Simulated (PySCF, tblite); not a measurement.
# C₆H₉GeN: geometry, infrared bands and NMR shifts

Wanted: the infrared bands and NMR shifts of C₆H₉GeN (`N#C[CH2][GeH]1[CH2]C=C[CH2]1`), by calculation.

The runs use tblite 0.8.0 and PySCF 2.14.0, with density-fitted response routines of our own; the level of theory stands in each step. All values are computed, except where a source is named. Atoms are numbered from 0 throughout.

## 1. The starting structure

17 atoms, charge 0, multiplicity 1; geometry from: force field or distance geometry start.

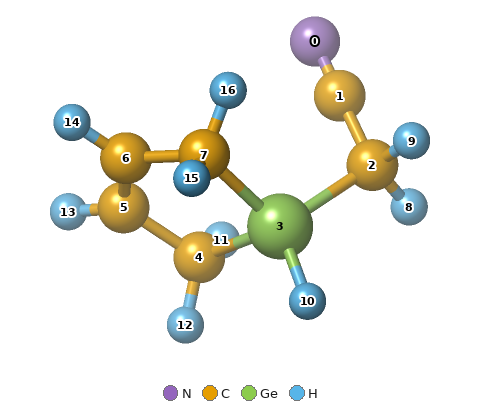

The starting geometry (nitrogen purple, carbon amber, germanium green, hydrogen blue), atoms numbered.

## 2. Relaxing the molecule with GFN2-xTB

Job settings and geometry (Å):

```
{"job": {"kind": "relax", "xc": "GFN2-xTB", "basis": "xTB"}, "charge": 0, "multiplicity": 1}
N      2.030400    -1.816400    -1.529100
C      2.082400    -0.871800    -0.862200
C      2.177700     0.305500     0.005800
Ge     0.382000     0.845100     0.560700
C     -0.590400    -0.650200     1.326200
C     -1.699900    -0.907700     0.340400
C     -1.804300    -0.117000    -0.741400
C     -0.812200     0.994100    -0.926200
H      2.789200     0.075300     0.897000
H      2.631300     1.139900    -0.559000
H      0.359700     2.087300     1.480800
H      0.063300    -1.542300     1.405300
H     -1.012500    -0.372400     2.319200
H     -2.395000    -1.716000     0.509200
H     -2.603300    -0.271600    -1.456900
H     -1.338200     1.972000    -0.898600
H     -0.266900     0.858400    -1.881300
```

On the command line:

```bash
$ OMP_NUM_THREADS=1 python probes_run.py task.json out
```

This one command runs all jobs of the session in turn.

The log of the run:

```text
step      E/eV     max force
  0    -603.72024    1.824
  1    -603.79691    3.674
  2    -603.82861    2.608
  3    -603.88117    1.044
  4    -603.90470    0.492
  5    -603.93062    0.459
  6    -603.96435    0.647
  7    -603.97562    0.290
  8    -603.98275    0.173
  9    -603.98773    0.236
 10    -603.99096    0.203
 11    -603.99271    0.102
 12    -603.99416    0.106
 13    -603.99584    0.177
 14    -603.99766    0.187
 15    -603.99901    0.097
 16    -603.99979    0.065
 17    -604.00028    0.071
 18    -604.00070    0.075
 19    -604.00106    0.061
 20    -604.00128    0.045
 21    -604.00138    0.022
 22    -604.00143    0.021
 23    -604.00148    0.023
 24    -604.00154    0.021
 25    -604.00160    0.021
 26    -604.00163    0.016
 27    -604.00166    0.012
 28    -604.00169    0.013
 29    -604.00172    0.021
 30    -604.00177    0.024
 31    -604.00180    0.017
 32    -604.00184    0.015
 33    -604.00188    0.020
 34    -604.00192    0.027
 35    -604.00198    0.025
 36    -604.00203    0.019
 37    -604.00208    0.018
 38    -604.00211    0.017
 39    -604.00214    0.015
 40    -604.00216    0.012
 41    -604.00217    0.010
 42    -604.00218    0.011
 43    -604.00220    0.012
 44    -604.00223    0.015
 45    -604.00226    0.016
 46    -604.00228    0.013
 47    -604.00230    0.010
 48    -604.00231    0.009
```

Along the way: (not every step is listed)

```csv
step,energy from step 0 (eV),largest force (eV/Å)
0,0.0000,1.8237
1,-0.0767,3.6739
2,-0.1084,2.6084
3,-0.1609,1.0442
4,-0.1845,0.4924
5,-0.2104,0.4587
6,-0.2441,0.6474
7,-0.2554,0.2902
8,-0.2625,0.1732
11,-0.2725,0.1024
14,-0.2774,0.1871
17,-0.2800,0.0709
20,-0.2810,0.0448
23,-0.2812,0.0234
26,-0.2814,0.0156
29,-0.2815,0.0215
32,-0.2816,0.0149
35,-0.2817,0.0248
38,-0.2819,0.0167
41,-0.2819,0.0100
43,-0.2820,0.0118
44,-0.2820,0.0146
45,-0.2820,0.0164
46,-0.2820,0.0127
47,-0.2821,0.0103
48,-0.2821,0.0093
```

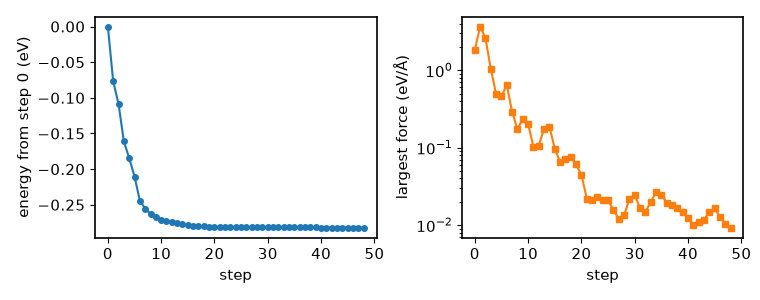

Energy and largest force along the relaxation.

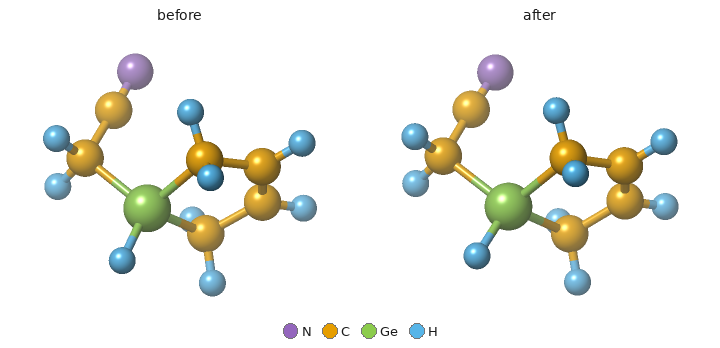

The geometry before (left) and after (right).

Distances of close pairs at the start and the end, largest changes first:

```
   bond  before (Å)  after (Å)  change (Å)
 Ge3–C7       1.913      1.988      +0.075
 C2–Ge3       1.955      2.017      +0.062
 Ge3–C4       1.941      1.988      +0.047
  C1–C2       1.466      1.426      -0.039
 C4–H12       1.114      1.091      -0.023
Ge3–H10       1.546      1.523      -0.023
  C5–C6       1.344      1.322      -0.022
 C7–H15       1.111      1.091      -0.020
```

The end geometry stands in the next job.

## 3. Harmonic vibrations with GFN2-xTB

Job settings and geometry (Å):

```
{"job": {"kind": "ir", "xc": "GFN2-xTB", "basis": "xTB"}, "charge": 0, "multiplicity": 1}
N      2.036698    -1.757303    -1.492231
C      2.158039    -0.832570    -0.829038
C      2.252463     0.321109     0.004501
Ge     0.388428     0.840948     0.573588
C     -0.636651    -0.674511     1.351006
C     -1.721773    -0.898871     0.339034
C     -1.830092    -0.121627    -0.725180
C     -0.871278     1.009712    -0.955184
H      2.863176     0.093034     0.878473
H      2.717955     1.136209    -0.550161
H      0.532170     2.072434     1.457763
H     -0.036292    -1.579017     1.461495
H     -1.068720    -0.453848     2.328057
H     -2.402199    -1.720188     0.513720
H     -2.603235    -0.276202    -1.464398
H     -1.405217     1.960825    -0.978621
H     -0.380471     0.891898    -1.922733
```

The log of the run:

```text
mode    cm-1     km/mol
  1      30.7      0.48
  2      33.6      5.18
  3      90.7      5.22
  4     132.7      0.12
  5     174.4      5.07
  6     345.7     15.18
  7     347.5      0.02
  8     369.5      2.10
  9     414.2      7.77
 10     529.3      5.42
 11     542.4     65.59
 12     557.9      1.35
 13     611.4     17.49
 14     648.4     43.58
 15     684.1    193.74
 16     694.7     53.85
 17     765.5     35.62
 18     767.5     19.36
 19     794.8     52.07
 20     906.7      0.06
 21     961.4      1.68
 22    1006.3      9.04
 23    1007.3     15.88
 24    1052.6      0.66
 25    1081.4      0.06
 26    1096.0      8.51
 27    1121.0     66.24
 28    1127.8      9.99
 29    1194.5      0.00
 30    1220.8      3.35
 31    1316.0     11.39
 32    1391.0      6.69
 33    1430.9      3.34
 34    1437.0      7.97
 35    1712.4     19.85
 36    1855.5    483.17
 37    2395.2    260.66
 38    2946.3     57.10
 39    2947.6      7.60
 40    2965.1      1.53
 41    2966.1      3.44
 42    2969.1     60.48
 43    2971.0      4.63
 44    3058.5     19.42
 45    3073.6     90.16
```

Which atoms move in the most intense modes:

| cm⁻¹ | km/mol | atoms |
| --- | --- | --- |
| 542 | 65.6 | H10 74 % |
| 684 | 193.7 | H10 34 %, H13 16 %, H14 16 % |
| 1121 | 66.2 | C2 37 %, H8 29 %, H9 29 % |
| 1856 | 483.2 | H10 99 % |
| 2395 | 260.7 | C1 60 %, N0 39 % |
| 2946 | 57.1 | H16 38 %, H15 36 % |
| 2969 | 60.5 | H12 27 %, H11 27 %, H16 17 %, H15 16 % |
| 3074 | 90.2 | H13 46 %, H14 45 % |

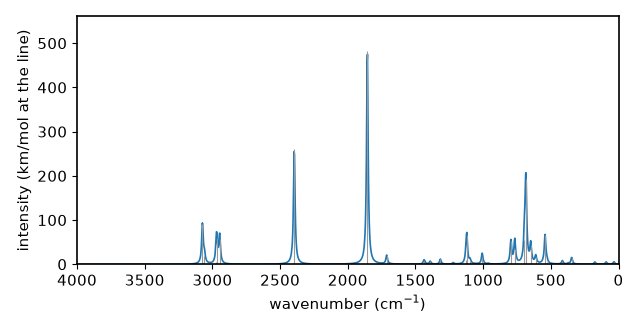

The infrared spectrum from these modes, unscaled. Lines are broadened to a width of 14 cm⁻¹ (Lorentzian).

## 4. NMR shieldings: PBE0/pcSseg-1

Same as in step 3 but for these lines:

```diff
@@ -1,2 +1,2 @@
-{"job": {"kind": "ir", "xc": "GFN2-xTB", "basis": "xTB"}, "charge": 0, "multiplicity": 1}
+{"job": {"kind": "nmr", "xc": "PBE0", "basis": "pcSseg-1"}, "charge": 0, "multiplicity": 1}
 N      2.036698    -1.757303    -1.492231
```

With the program's defaults for keys left out, this is: GIAO PBE0/pcSseg-1 NMR shielding, non-relativistic, gas phase.

The log of the run:

```text
coarse grid: 65864 points
cycle   1  E = -2364.7955875040  dE =  3.391e-01  |g| = 1.006e+00  |ddm| = 3.937e+00
cycle   2  E = -2364.6040634997  dE =  1.915e-01  |g| = 1.344e+00  |ddm| = 1.619e+00
cycle   3  E = -2364.8852568618  dE = -2.812e-01  |g| = 3.978e-01  |ddm| = 1.217e+00
cycle   4  E = -2364.9176946078  dE = -3.244e-02  |g| = 9.049e-02  |ddm| = 2.896e-01
cycle   5  E = -2364.9191214368  dE = -1.427e-03  |g| = 1.349e-02  |ddm| = 7.441e-02
cycle   6  E = -2364.9191639073  dE = -4.247e-05  |g| = 4.815e-03  |ddm| = 1.572e-02
cycle   7  E = -2364.9191692041  dE = -5.297e-06  |g| = 9.189e-04  |ddm| = 4.504e-03
final grid: 139632 points
cycle   8  E = -2364.9191811023  dE = -4.830e-08  |g| = 1.055e-03  |ddm| = 3.355e-03
cycle   9  E = -2364.9191807743  dE =  3.279e-07  |g| = 1.622e-03  |ddm| = 2.192e-03
cycle  10  E = -2364.9191813346  dE = -5.603e-07  |g| = 3.893e-04  |ddm| = 1.316e-03
cycle  11  E = -2364.9191813673  dE = -3.274e-08  |g| = 4.644e-05  |ddm| = 2.857e-04
cycle  12  E = -2364.9191813678  dE = -4.134e-10  |g| = 5.059e-06  |ddm| = 4.322e-05
converged SCF energy = -2364.9191813678

GIAO shielding tensors (ppm)
atom      isotropic    diamagn.    paramagn.     s11        s22        s33       span
  0 N      -27.415     341.107    -368.522   -205.715   -181.805    305.274    510.989
  1 C       64.795     260.943    -196.148    -53.448    -43.939    291.774    345.222
  2 C      186.361     255.036     -68.675    179.280    184.421    195.382     16.103
  3 Ge    1365.845    2755.559   -1389.714   1256.310   1380.648   1460.578    204.268
  4 C      165.972     252.469     -86.497    152.345    158.325    187.247     34.902
  5 C       48.587     256.016    -207.430    -57.395     62.498    140.656    198.051
  6 C       48.567     256.016    -207.449    -57.423     62.478    140.646    198.069
  7 C      165.946     252.463     -86.517    152.324    158.307    187.207     34.883
  8 H       30.006      28.753       1.253     24.895     27.396     37.727     12.832
  9 H       30.008      28.752       1.255     24.897     27.398     37.727     12.830
 10 H       26.697      29.459      -2.762     20.199     21.041     38.852     18.653
 11 H       29.601      32.201      -2.599     24.632     27.634     36.538     11.905
 12 H       29.731      30.522      -0.792     24.420     26.786     37.985     13.564
 13 H       25.464      30.872      -5.408     22.723     26.410     27.259      4.536
 14 H       25.463      30.871      -5.408     22.723     26.408     27.259      4.536
 15 H       29.727      30.518      -0.791     24.419     26.783     37.981     13.562
 16 H       29.598      32.196      -2.598     24.631     27.631     36.533     11.901
```

Run time: 72 s. Hardware: 1 thread of Arm Neoverse N1, shared host; peak memory 1 GiB.

The references, computed at this level on geometries of the same kind, shield at (ppm): 1H TMS 31.72, 13C TMS 186.9, 15N NH3 267.7, 73Ge GeMe4 1331. Their shielding less the atom's gives the shift. The references are single molecules in the gas phase, so shifts against H2O, NH3, PH3, H3PO4 or CFCl3 are not on the usual liquid scales and can be off by tens of ppm. Atoms listed in one row are averaged.

```
   atoms                                                  environment  σ (ppm)  δ (ppm)
  C5, C6                                                    alkene CH     48.6    138.3
      C1                                               nitrile carbon     64.8    122.1
  C4, C7                                 allylic sp3 CH2 bonded to Ge    166.0     21.0
      C2                         sp3 CH2 bonded to Ge, α to a nitrile    186.4      0.6
H13, H14                                     hydrogen on an alkene CH    25.46     6.25
     H10  hydrogen on a germanium bonded to 3 C, in a 5-membered ring    26.70     5.02
H11, H16                  hydrogen on an allylic sp3 CH2 bonded to Ge    29.60     2.12
H12, H15                  hydrogen on an allylic sp3 CH2 bonded to Ge    29.73     1.99
  H8, H9          hydrogen on an sp3 CH2 bonded to Ge, α to a nitrile    30.01     1.71
      N0                                             nitrile nitrogen    -27.4    295.1
     Ge3             germanium bonded to 3 C, H, in a 5-membered ring     1366      -35
```

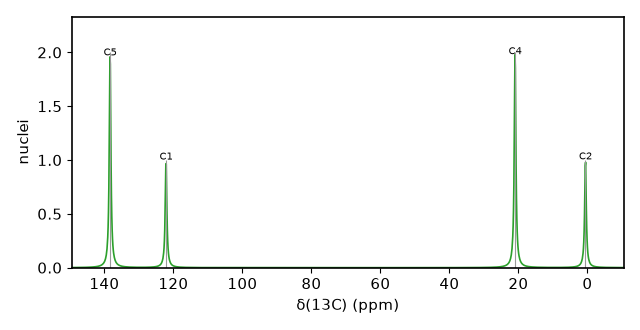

13C lines at the computed shifts, without couplings. Lines are broadened to a width of 0.55 ppm (Lorentzian).

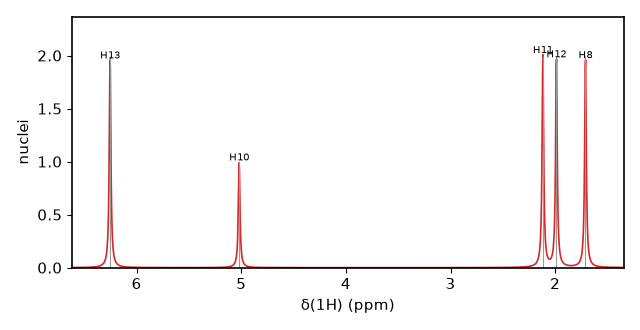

1H lines at the computed shifts, without couplings. Lines are broadened to a width of 0.02 ppm (Lorentzian).

Charges from the same density, by scheme (e):

```
 atoms  Mulliken    IAO  Hirshfeld  ESP fit
    N0     -0.25  -0.27      -0.24    -0.51
    C1      0.05   0.14       0.07     0.49
    C2     -0.46  -0.54      -0.13    -0.66
   Ge3      0.62   0.78       0.40     0.41
C4, C7     -0.44  -0.51      -0.15    -0.17
C5, C6     -0.14  -0.15      -0.05    -0.15
```

ESP fit charges:

N0 -0.51; C1 0.49; C2 -0.66; Ge3 0.41; C4 -0.19; C5 -0.12; C6 -0.19; C7 -0.15; H8 0.23; H9 0.22; H10 -0.08; H11 0.10; H12 0.07; H13 0.11; H14 0.12; H15 0.06; H16 0.10

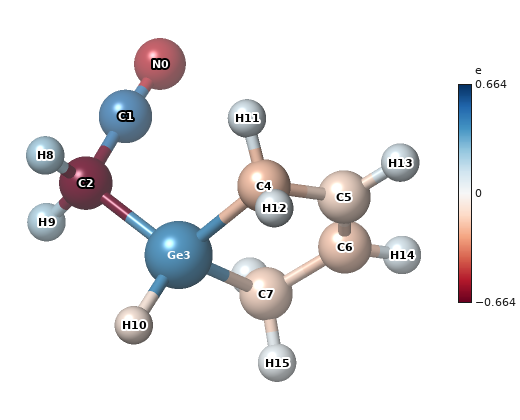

ESP fit charges, as colours on the atoms.

Mayer bond orders: N0–C1 3.04, C1–C2 1.03, C2–Ge3 0.87, Ge3–C4 0.96, C4–C5 1.01, C5–C6 1.91, C6–C7 1.01, C7–Ge3 0.96.

Ring of atoms Ge3, C4, C5, C6, C7: NICS(0) -3.2, NICS(1) -3.4, NICS(1)zz -3.0 ppm (means of both faces).

## 5. Summary of results

| quantity | value |
| --- | --- |
| strongest single infrared mode (GFN2-xTB) | 1856 cm⁻¹, 483 km/mol |
| zero-point energy (GFN2-xTB) | 79.7 kcal/mol |
| 13C shifts against TMS (PBE0/pcSseg-1, means over atoms taken as alike) | 138.3, 122.1, 21.0, 0.6 ppm |
| 1H shifts against TMS (PBE0/pcSseg-1, means over atoms taken as alike) | 6.25, 5.02, 2.12, 1.99, 1.71 ppm |
| 15N shifts against NH3 (PBE0/pcSseg-1) | 295.1 ppm |
| 73Ge shifts against GeMe4 (PBE0/pcSseg-1) | -35 ppm |

Over 48 steps the energy fell by 0.282 eV; of the close pairs, Ge3–C7 changed most, 1.913 to 1.988 Å. No mode is imaginary among the 45: a minimum at this level. The strongest single mode, at 1856 cm⁻¹, moves mainly H10. Unscaled tight-binding wavenumbers are off by several per cent, some by more. Its intensities can rank the bands wrongly. C5, C6 (mean) (alkene CH) lies farthest downfield among carbon, at 138.3 ppm; an sp2 carbon of a C=C bond. The most deshielded hydrogen is H13, H14 (mean) (hydrogen on an alkene CH), at 6.25 ppm: a vinylic proton, deshielded by the sp2 carbon and the C=C anisotropy. At PBE0/pcSseg-1: The largest span, 511 ppm, is at N0, where the paramagnetic term is -369 ppm. Spin-orbit coupling is left out, which matters for shieldings and couplings at and beside the heavy atoms.
